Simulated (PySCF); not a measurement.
# C3H6B2: NMR shifts and electronic excitations at several levels of theory

How much do the NMR shifts and electronic excitations of C3H6B2 (`BCBC#C`) depend on the level of theory, and what does each level cost?

Programs: PySCF 2.14.0, with density-fitted response routines of our own. Each step states its level of theory. These are calculated values for one molecule in the gas phase, unless marked as measured. Atoms count from 0, in the outputs and in this text.

## 1. The starting structure

11 atoms, charge 0, multiplicity 1; geometry from: GFN2-xTB. The atoms were then displaced at random by about 0.01 Å, so the start is not that level's minimum.

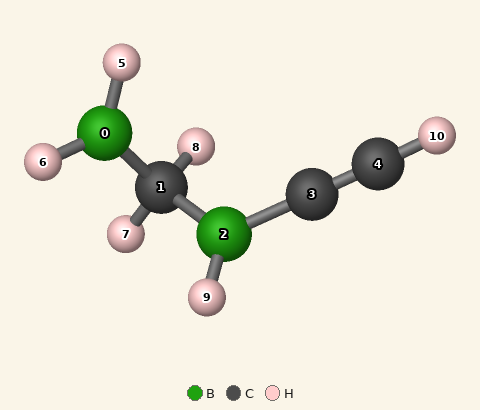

The starting geometry (boron green, carbon dark grey, hydrogen pink), atoms numbered.

## 2. Relaxing the molecule at PBE0-D3(BJ)/def2-SVP

The job: settings as JSON, then the geometry in Å.

```
{"job": {"xc": "PBE0", "basis": "def2-SVP", "d3": "d3bj", "grid": 1, "shake": 0.01, "kind": "geom"}, "charge": 0, "multiplicity": 1}
B     -1.541610     0.050060     0.997990
C     -0.939550     0.480360    -0.382670
B      0.183490    -0.579420    -0.662660
C      1.647760    -0.274680    -0.236350
C      2.745000    -0.033490     0.085480
H     -1.147640     0.529360     1.988100
H     -2.424220    -0.706410     1.033990
H     -1.660690     0.434740    -1.180810
H     -0.512280     1.492760    -0.320790
H     -0.039970    -1.603660    -1.162150
H      3.727810     0.184540     0.394060
```

Launch:

```bash
> OMP_NUM_THREADS=1 python probes_run.py task.json out
```

One launch serves the whole session: the jobs run in the order shown.

The program printed:

```text
step   0  E = -167.18595845  max force = 0.126185
step   1  E = -167.19428675  max force = 0.014774
step   2  E = -167.19546223  max force = 0.005672
step   3  E = -167.19594535  max force = 0.006363
step   4  E = -167.19640807  max force = 0.004583
step   5  E = -167.19652310  max force = 0.001584
step   6  E = -167.19654793  max force = 0.001371
step   7  E = -167.19656133  max force = 0.000591
step   8  E = -167.19656829  max force = 0.000264
optimisation converged
```

It took 24 s on 1 thread of Arm Neoverse V2, shared host; peak memory 0.4 GiB.

Along the way:

```
step  energy from step 0 (eV)  largest force component (eV/Å)
   0                   0.0000                          6.4887
   1                  -0.2266                          0.7597
   2                  -0.2586                          0.2917
   3                  -0.2718                          0.3272
   4                  -0.2843                          0.2357
   5                  -0.2875                          0.0815
   6                  -0.2882                          0.0705
   7                  -0.2885                          0.0304
   8                  -0.2887                          0.0136
```

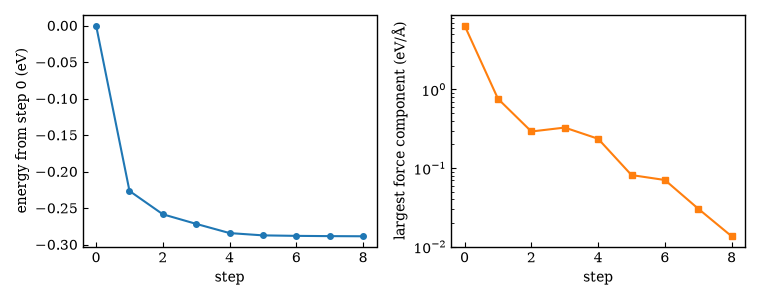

Energy and largest force along the relaxation.

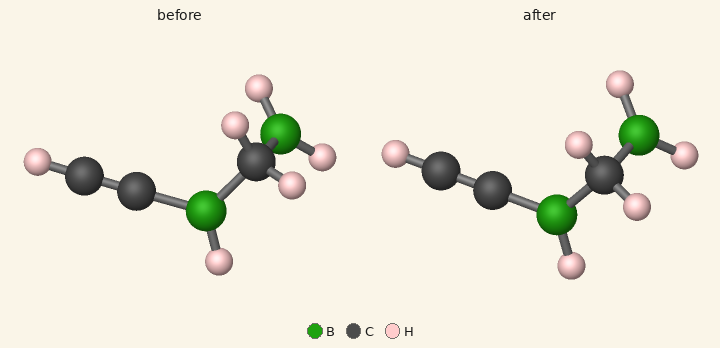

Before and after, at one scale.

Distances of close pairs at the start and the end, largest changes first:

```
  bond  before (Å)  after (Å)  change (Å)
 C3–C4       1.169      1.220      +0.051
 B2–H9       1.161      1.210      +0.049
 B0–H6       1.163      1.210      +0.047
 B0–H5       1.168      1.209      +0.041
 B2–C3       1.555      1.519      -0.037
 C1–H7       1.077      1.101      +0.024
C4–H10       1.053      1.076      +0.023
 B0–C1       1.566      1.559      -0.007
```

The next job starts from the end point, and lists it.

```
                         at the end point                 value
  point group (found at 0.08 Å tolerance)                    C1
rotational constants (GHz, main isotopes)  13.271, 2.703, 2.482
                        dipole moment (D)                  0.99
```

## 3. NMR shieldings: PBE0/6-31G*

The job: settings as JSON, then the geometry in Å.

```
{"job": {"kind": "nmr", "xc": "PBE0", "basis": "6-31G*", "pop": true}, "charge": 0, "multiplicity": 1}
B     -1.841667     0.578516     0.328708
C     -1.012259     0.634010    -0.990386
B      0.028147    -0.529384    -0.845138
C      1.363246    -0.327093    -0.150204
C      2.435172    -0.169893     0.410998
H     -1.505914     1.225001     1.293906
H     -2.808226    -0.143610     0.420826
H     -1.656090     0.423452    -1.858128
H     -0.479197     1.594410    -1.066387
H     -0.232897    -1.637221    -1.255267
H      3.380316    -0.032623     0.905957
```

With the program's defaults for keys left out, this is: GIAO PBE0/6-31G* NMR shielding, non-relativistic, gas phase.

The program printed:

```text
coarse grid: 9152 points
cycle   1  E = -167.2991778581  dE =  2.781e-01  |g| = 4.020e-01  |ddm| = 3.043e+00
cycle   2  E = -167.2848969395  dE =  1.428e-02  |g| = 4.637e-01  |ddm| = 8.028e-01
cycle   3  E = -167.3359492400  dE = -5.105e-02  |g| = 1.753e-01  |ddm| = 5.105e-01
cycle   4  E = -167.3440304768  dE = -8.081e-03  |g| = 3.046e-02  |ddm| = 1.614e-01
cycle   5  E = -167.3442734438  dE = -2.430e-04  |g| = 7.901e-03  |ddm| = 3.409e-02
cycle   6  E = -167.3442908870  dE = -1.744e-05  |g| = 1.739e-03  |ddm| = 9.823e-03
cycle   7  E = -167.3442918024  dE = -9.154e-07  |g| = 3.770e-04  |ddm| = 2.263e-03
final grid: 88272 points
cycle   8  E = -167.3074440624  dE = -1.776e-05  |g| = 5.640e-03  |ddm| = 1.947e-02
cycle   9  E = -167.3074439167  dE =  1.457e-07  |g| = 5.896e-03  |ddm| = 1.130e-02
cycle  10  E = -167.3074532899  dE = -9.373e-06  |g| = 5.053e-04  |ddm| = 5.396e-03
cycle  11  E = -167.3074533539  dE = -6.406e-08  |g| = 1.969e-04  |ddm| = 6.166e-04
cycle  12  E = -167.3074533614  dE = -7.483e-09  |g| = 1.150e-04  |ddm| = 2.533e-04
cycle  13  E = -167.3074533649  dE = -3.524e-09  |g| = 1.652e-05  |ddm| = 1.016e-04
cycle  14  E = -167.3074533650  dE = -7.958e-11  |g| = 4.431e-06  |ddm| = 2.224e-05
converged SCF energy = -167.3074533650

GIAO shielding tensors (ppm)
atom      isotropic    diamagn.    paramagn.     s11        s22        s33       span
  0 B       32.894     195.939    -163.045    -32.469     -5.927    137.078    169.547
  1 C      136.650     250.955    -114.305     48.018    156.220    205.711    157.694
  2 B       48.656     200.641    -151.985    -18.310     30.991    133.287    151.597
  3 C      106.507     250.459    -143.952     11.734     14.649    293.138    281.404
  4 C       69.325     273.552    -204.228     33.479     50.803    123.692     90.212
  5 H       23.920      30.373      -6.453     17.157     26.485     28.118     10.961
  6 H       23.930      29.594      -5.664     17.676     26.572     27.543      9.868
  7 H       27.788      28.852      -1.064     26.134     27.608     29.622      3.487
  8 H       28.066      30.486      -2.420     26.109     27.121     30.968      4.859
  9 H       25.018      29.691      -4.673     22.209     25.966     26.878      4.668
 10 H       26.942      29.828      -2.885     25.436     25.913     29.477      4.042
```

Wall time 4.5 s (1 thread of Arm Neoverse V2, shared host); peak memory 0.45 GiB.

Shifts follow as δ = σ(reference) − σ, with reference shieldings (ppm) from runs at the same level and on the same kind of geometry: 1H TMS 31.96, 13C TMS 194.1, 11B BF3·OEt2 112.3. The references are single molecules in the gas phase. Atoms listed in one row are averaged.

```
 atoms                           environment  σ (ppm)  δ (ppm)
    C4                terminal alkyne carbon     69.3    124.8
    C3                         alkyne carbon    106.5     87.6
    C1                 sp3 CH2 bonded to 2 B    136.6     57.5
H5, H6       hydrogen on a boron bonded to C    23.93     8.04
    H9     hydrogen on a boron bonded to 2 C    25.02     6.95
   H10  hydrogen on a terminal alkyne carbon    26.94     5.02
H7, H8  hydrogen on an sp3 CH2 bonded to 2 B    27.93     4.04
    B0                boron bonded to C, 2 H     32.9     79.4
    B2                boron bonded to 2 C, H     48.7     63.6
```

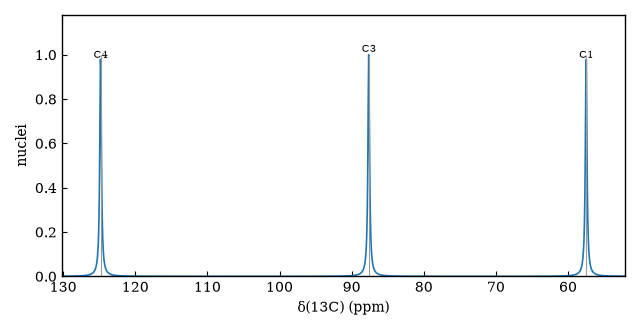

13C lines at the computed shifts, without couplings. Lines are broadened to a width of 0.27 ppm (Lorentzian).

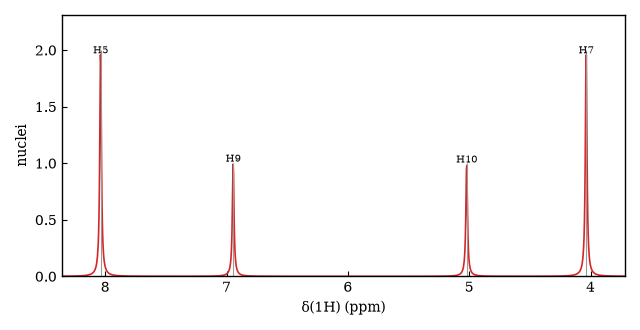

1H lines at the computed shifts, without couplings. Lines are broadened to a width of 0.02 ppm (Lorentzian).

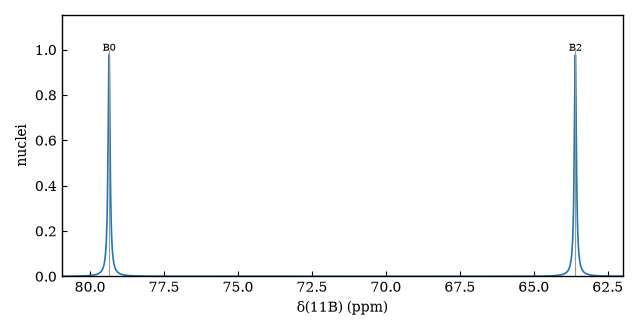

11B lines at the computed shifts, without couplings. Lines are broadened to a width of 0.08 ppm (Lorentzian).

The run also stored atomic charges by several schemes (e):

```
atoms  Mulliken    IAO  Hirshfeld  ESP fit
   B0      0.09   0.09       0.15     0.36
   C1     -0.60  -0.54      -0.18    -0.40
   B2      0.09   0.17       0.17     0.41
   C3      0.03  -0.13      -0.11    -0.18
   C4     -0.27  -0.16      -0.07    -0.29
```

IAO charges:

```
atom  value (e)
  B0       0.09
  C1      -0.54
  B2       0.17
  C3      -0.13
  C4      -0.16
  H5       0.01
  H6       0.00
  H7       0.17
  H8       0.17
  H9       0.02
 H10       0.20
```

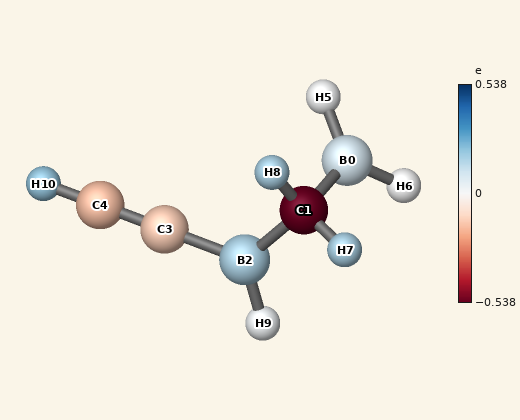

IAO charges, as colours on the atoms.

Mayer bond orders: B0–C1 1.03, C1–B2 0.96, B2–C3 1.19, C3–C4 2.63.

## 4. Shielding tensors: PBE0/6-311+G(2d,p)

The job, as its differences from that of step 3:

```diff
@@ -1,2 +1,2 @@
-{"job": {"kind": "nmr", "xc": "PBE0", "basis": "6-31G*", "pop": true}, "charge": 0, "multiplicity": 1}
+{"job": {"kind": "nmr", "xc": "PBE0", "basis": "6-311+G(2d,p)", "pop": true}, "charge": 0, "multiplicity": 1}
 B     -1.841667     0.578516     0.328708
```

Level: GIAO PBE0/6-311+G(2d,p) NMR shielding, non-relativistic, gas phase.

The program printed:

```text
coarse grid: 9152 points
cycle   1  E = -167.3202435686  dE =  2.741e-01  |g| = 4.051e-01  |ddm| = 2.914e+00
cycle   2  E = -167.3008356772  dE =  1.941e-02  |g| = 4.873e-01  |ddm| = 7.843e-01
cycle   3  E = -167.3573322145  dE = -5.650e-02  |g| = 1.705e-01  |ddm| = 4.496e-01
cycle   4  E = -167.3645793829  dE = -7.247e-03  |g| = 3.754e-02  |ddm| = 1.189e-01
cycle   5  E = -167.3649414303  dE = -3.620e-04  |g| = 7.444e-03  |ddm| = 2.948e-02
cycle   6  E = -167.3649563112  dE = -1.488e-05  |g| = 2.037e-03  |ddm| = 9.217e-03
cycle   7  E = -167.3649574260  dE = -1.115e-06  |g| = 4.414e-04  |ddm| = 2.157e-03
final grid: 88272 points
cycle   8  E = -167.3570314200  dE = -3.434e-05  |g| = 5.526e-03  |ddm| = 5.770e-02
cycle   9  E = -167.3570306431  dE =  7.769e-07  |g| = 5.817e-03  |ddm| = 1.101e-02
cycle  10  E = -167.3570393866  dE = -8.743e-06  |g| = 4.755e-04  |ddm| = 5.349e-03
cycle  11  E = -167.3570394386  dE = -5.197e-08  |g| = 1.628e-04  |ddm| = 6.160e-04
cycle  12  E = -167.3570394448  dE = -6.234e-09  |g| = 6.720e-05  |ddm| = 1.847e-04
cycle  13  E = -167.3570394458  dE = -9.536e-10  |g| = 3.691e-05  |ddm| = 5.863e-05
cycle  14  E = -167.3570394461  dE = -3.508e-10  |g| = 5.016e-06  |ddm| = 2.552e-05
converged SCF energy = -167.3570394461

GIAO shielding tensors (ppm)
atom      isotropic    diamagn.    paramagn.     s11        s22        s33       span
  0 B       17.649     190.972    -173.323    -52.374    -24.957    130.279    182.653
  1 C      123.895     239.929    -116.034     25.494    145.218    200.972    175.478
  2 B       36.459     190.220    -153.761    -37.568     18.542    128.403    165.971
  3 C       88.050     269.821    -181.771    -18.039    -13.133    295.322    313.360
  4 C       51.246     266.905    -215.659     10.116     29.527    114.096    103.980
  5 H       23.695      29.410      -5.715     16.532     26.551     28.002     11.470
  6 H       23.657      29.087      -5.430     17.010     26.794     27.167     10.157
  7 H       27.157      28.044      -0.887     25.539     26.921     29.012      3.473
  8 H       27.475      28.537      -1.062     25.671     26.255     30.499      4.829
  9 H       24.677      29.004      -4.327     21.651     25.314     27.064      5.413
 10 H       26.292      30.709      -4.417     24.525     25.179     29.173      4.649
```

Run time: 12 s. Hardware: 1 thread of Arm Neoverse V2, shared host; peak memory 0.8 GiB.

Key values: δ C4 135.2, C3 98.4, C1 62.5, B0 84.8, H5 7.83, H9 6.83 ppm (means over like atoms).

## 5. NMR shieldings: PBE0/def2-SVP

The job, as its differences from that of step 4:

```diff
@@ -1,2 +1,2 @@
-{"job": {"kind": "nmr", "xc": "PBE0", "basis": "6-311+G(2d,p)", "pop": true}, "charge": 0, "multiplicity": 1}
+{"job": {"kind": "nmr", "xc": "PBE0", "basis": "def2-SVP", "pop": true}, "charge": 0, "multiplicity": 1}
 B     -1.841667     0.578516     0.328708
```

Method: GIAO PBE0/def2-SVP NMR shielding, non-relativistic, gas phase.

The program printed:

```text
coarse grid: 9152 points
cycle   1  E = -167.1221856430  dE =  2.413e-01  |g| = 3.729e-01  |ddm| = 3.461e+00
cycle   2  E = -167.1053069787  dE =  1.688e-02  |g| = 4.506e-01  |ddm| = 8.834e-01
cycle   3  E = -167.1541085316  dE = -4.880e-02  |g| = 1.663e-01  |ddm| = 4.951e-01
cycle   4  E = -167.1613644721  dE = -7.256e-03  |g| = 3.122e-02  |ddm| = 1.435e-01
cycle   5  E = -167.1616229592  dE = -2.585e-04  |g| = 7.540e-03  |ddm| = 3.137e-02
cycle   6  E = -167.1616388605  dE = -1.590e-05  |g| = 1.786e-03  |ddm| = 1.035e-02
cycle   7  E = -167.1616398495  dE = -9.890e-07  |g| = 3.339e-04  |ddm| = 2.422e-03
final grid: 88272 points
cycle   8  E = -167.1901120043  dE = -2.067e-05  |g| = 5.312e-03  |ddm| = 2.121e-02
cycle   9  E = -167.1901112430  dE =  7.613e-07  |g| = 5.710e-03  |ddm| = 1.154e-02
cycle  10  E = -167.1901200924  dE = -8.849e-06  |g| = 5.543e-04  |ddm| = 5.738e-03
cycle  11  E = -167.1901201588  dE = -6.636e-08  |g| = 2.910e-04  |ddm| = 6.988e-04
cycle  12  E = -167.1901201799  dE = -2.107e-08  |g| = 9.306e-05  |ddm| = 2.753e-04
cycle  13  E = -167.1901201822  dE = -2.360e-09  |g| = 1.520e-05  |ddm| = 9.785e-05
cycle  14  E = -167.1901201823  dE = -7.208e-11  |g| = 4.371e-06  |ddm| = 2.269e-05
converged SCF energy = -167.1901201823

GIAO shielding tensors (ppm)
atom      isotropic    diamagn.    paramagn.     s11        s22        s33       span
  0 B       28.295     196.377    -168.081    -39.906    -12.503    137.296    177.202
  1 C      134.788     245.671    -110.883     41.361    155.168    207.835    166.473
  2 B       44.120     201.276    -157.157    -25.419     24.644    133.134    158.553
  3 C      102.420     253.210    -150.790      4.799      8.759    293.701    288.902
  4 C       64.173     259.730    -195.558     26.898     46.612    119.008     92.110
  5 H       23.471      30.345      -6.874     16.323     26.313     27.776     11.453
  6 H       23.434      29.447      -6.014     16.800     26.410     27.091     10.290
  7 H       27.008      28.089      -1.081     25.420     26.664     28.941      3.520
  8 H       27.339      30.010      -2.671     25.536     26.211     30.272      4.736
  9 H       24.561      30.045      -5.484     21.637     25.336     26.711      5.075
 10 H       26.226      32.430      -6.204     24.647     25.102     28.930      4.283
```

Wall time 5.4 s (1 thread of Arm Neoverse V2, shared host); peak memory 0.51 GiB.

In short: δ C4 129.5, C3 91.3, C1 58.9, B0 82.4, H5 7.89, H9 6.78 ppm (means over like atoms).

## 6. Nuclear shieldings: PBE0/def2-TZVP

The job, as its differences from that of step 5:

```diff
@@ -1,2 +1,2 @@
-{"job": {"kind": "nmr", "xc": "PBE0", "basis": "def2-SVP", "pop": true}, "charge": 0, "multiplicity": 1}
+{"job": {"kind": "nmr", "xc": "PBE0", "basis": "def2-TZVP", "pop": true}, "charge": 0, "multiplicity": 1}
 B     -1.841667     0.578516     0.328708
```

Level: GIAO PBE0/def2-TZVP NMR shielding, non-relativistic, gas phase.

The program printed:

```text
coarse grid: 9152 points
cycle   1  E = -167.3325784394  dE =  2.709e-01  |g| = 4.183e-01  |ddm| = 2.657e+00
cycle   2  E = -167.3132765134  dE =  1.930e-02  |g| = 4.943e-01  |ddm| = 7.295e-01
cycle   3  E = -167.3710160625  dE = -5.774e-02  |g| = 1.746e-01  |ddm| = 3.881e-01
cycle   4  E = -167.3785662163  dE = -7.550e-03  |g| = 4.056e-02  |ddm| = 1.056e-01
cycle   5  E = -167.3789880801  dE = -4.219e-04  |g| = 7.429e-03  |ddm| = 2.754e-02
cycle   6  E = -167.3790028469  dE = -1.477e-05  |g| = 2.066e-03  |ddm| = 6.737e-03
cycle   7  E = -167.3790039761  dE = -1.129e-06  |g| = 4.641e-04  |ddm| = 1.894e-03
final grid: 88272 points
cycle   8  E = -167.3694112395  dE = -3.851e-05  |g| = 5.681e-03  |ddm| = 7.296e-02
cycle   9  E = -167.3694104732  dE =  7.663e-07  |g| = 5.914e-03  |ddm| = 8.643e-03
cycle  10  E = -167.3694194585  dE = -8.985e-06  |g| = 4.890e-04  |ddm| = 4.208e-03
cycle  11  E = -167.3694195126  dE = -5.409e-08  |g| = 1.675e-04  |ddm| = 4.623e-04
cycle  12  E = -167.3694195198  dE = -7.240e-09  |g| = 4.918e-05  |ddm| = 1.453e-04
cycle  13  E = -167.3694195202  dE = -4.012e-10  |g| = 3.526e-05  |ddm| = 4.613e-05
cycle  14  E = -167.3694195205  dE = -3.266e-10  |g| = 6.009e-06  |ddm| = 2.060e-05
converged SCF energy = -167.3694195205

GIAO shielding tensors (ppm)
atom      isotropic    diamagn.    paramagn.     s11        s22        s33       span
  0 B       16.716     195.522    -178.806    -54.515    -25.935    130.596    185.111
  1 C      123.736     241.604    -117.867     25.528    145.056    200.625    175.096
  2 B       35.751     194.552    -158.801    -38.897     17.333    128.817    167.714
  3 C       87.738     266.470    -178.733    -18.511    -13.315    295.039    313.550
  4 C       51.262     269.336    -218.073     10.498     30.074    113.215    102.718
  5 H       23.661      30.075      -6.414     16.429     26.551     28.003     11.574
  6 H       23.625      29.403      -5.778     16.912     26.840     27.123     10.211
  7 H       27.145      28.151      -1.006     25.541     26.933     28.961      3.419
  8 H       27.473      29.251      -1.778     25.686     26.254     30.478      4.792
  9 H       24.661      28.985      -4.324     21.575     25.319     27.089      5.513
 10 H       26.284      30.617      -4.333     24.574     25.200     29.077      4.503
```

It took 14 s on 1 thread of Arm Neoverse V2, shared host; peak memory 0.9 GiB.

In short: δ C4 135.4, C3 98.9, C1 62.9, B0 85.9, H5 7.84, H9 6.82 ppm (means over like atoms).

## 7. Shielding tensors: PBE0/cc-pVDZ

The job, as its differences from that of step 6:

```diff
@@ -1,2 +1,2 @@
-{"job": {"kind": "nmr", "xc": "PBE0", "basis": "def2-TZVP", "pop": true}, "charge": 0, "multiplicity": 1}
+{"job": {"kind": "nmr", "xc": "PBE0", "basis": "cc-pVDZ", "pop": true}, "charge": 0, "multiplicity": 1}
 B     -1.841667     0.578516     0.328708
```

With the program's defaults for keys left out, this is: GIAO PBE0/cc-pVDZ NMR shielding, non-relativistic, gas phase.

The program printed:

```text
coarse grid: 9152 points
cycle   1  E = -167.2685982794  dE =  3.056e-01  |g| = 3.764e-01  |ddm| = 6.459e+00
cycle   2  E = -167.2516095591  dE =  1.699e-02  |g| = 4.545e-01  |ddm| = 1.517e+00
cycle   3  E = -167.3016017075  dE = -4.999e-02  |g| = 1.664e-01  |ddm| = 7.726e-01
cycle   4  E = -167.3088879186  dE = -7.286e-03  |g| = 2.993e-02  |ddm| = 2.378e-01
cycle   5  E = -167.3091243584  dE = -2.364e-04  |g| = 7.528e-03  |ddm| = 5.173e-02
cycle   6  E = -167.3091406305  dE = -1.627e-05  |g| = 1.740e-03  |ddm| = 1.623e-02
cycle   7  E = -167.3091415690  dE = -9.385e-07  |g| = 3.483e-04  |ddm| = 4.024e-03
final grid: 88272 points
cycle   8  E = -167.3203609980  dE = -1.927e-05  |g| = 5.816e-03  |ddm| = 5.249e-02
cycle   9  E = -167.3203604390  dE =  5.590e-07  |g| = 6.173e-03  |ddm| = 2.320e-02
cycle  10  E = -167.3203708622  dE = -1.042e-05  |g| = 5.984e-04  |ddm| = 1.145e-02
cycle  11  E = -167.3203709410  dE = -7.882e-08  |g| = 2.971e-04  |ddm| = 1.328e-03
cycle  12  E = -167.3203709630  dE = -2.199e-08  |g| = 1.000e-04  |ddm| = 4.723e-04
cycle  13  E = -167.3203709657  dE = -2.684e-09  |g| = 1.675e-05  |ddm| = 1.477e-04
cycle  14  E = -167.3203709657  dE = -9.186e-11  |g| = 4.370e-06  |ddm| = 4.129e-05
converged SCF energy = -167.3203709657

GIAO shielding tensors (ppm)
atom      isotropic    diamagn.    paramagn.     s11        s22        s33       span
  0 B       30.393     198.522    -168.129    -37.996     -8.834    138.009    176.005
  1 C      135.974     243.854    -107.879     43.825    156.461    207.638    163.813
  2 B       46.916     202.811    -155.894    -22.373     28.867    134.255    156.628
  3 C      104.386     253.571    -149.185      7.892     11.405    293.860    285.968
  4 C       67.126     263.355    -196.229     31.368     50.142    119.869     88.501
  5 H       23.317      30.750      -7.433     16.240     26.120     27.590     11.350
  6 H       23.277      29.574      -6.297     16.692     26.205     26.934     10.243
  7 H       26.894      27.298      -0.405     25.395     26.551     28.736      3.341
  8 H       27.172      29.598      -2.426     25.399     25.917     30.199      4.800
  9 H       24.425      29.389      -4.964     21.619     25.114     26.542      4.923
 10 H       26.030      32.745      -6.716     24.459     24.992     28.638      4.179
```

Run time: 5.8 s. Hardware: 1 thread of Arm Neoverse V2, shared host; peak memory 0.53 GiB.

This run: δ C4 129.6, C3 92.4, C1 60.8, B0 83.4, H5 7.99, H9 6.87 ppm (means over like atoms).

(Part 1 of 2 ends here.)
